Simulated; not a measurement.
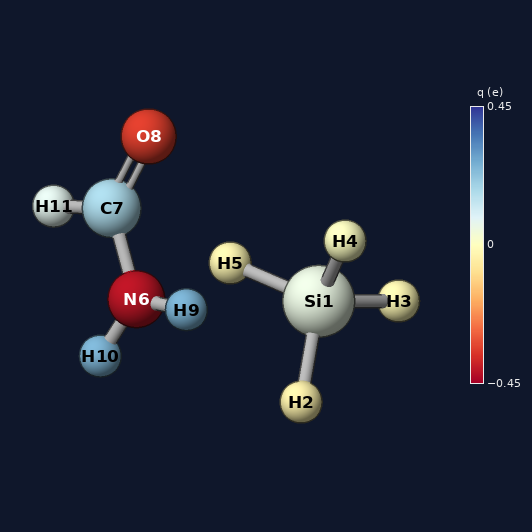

Atoms are coloured by their Mulliken charges. Computed geometry: PBE0-D4/def2-TZVP optimisation. Properties computed with RKS PBE0-D4/def2-TZVP.

List the Mulliken charges.

```tsv
atom	value (e)
Si1	0.06
H2	−0.03
H3	−0.02
H4	0.00
H5	−0.02
N6	−0.41
C7	0.18
O8	−0.34
H9	0.25
H10	0.25
H11	0.07
```

Mulliken values depend strongly on the basis set and can even reverse the polarity of a bond.

Time and hardware: the PBE0-D4/def2-TZVP vibrational analysis behind this (11 atoms in its input) needed 78 s of wall time on 4 threads of Intel Xeon Platinum 8488C. The host was shared, so the time is rough. The program was a development build.
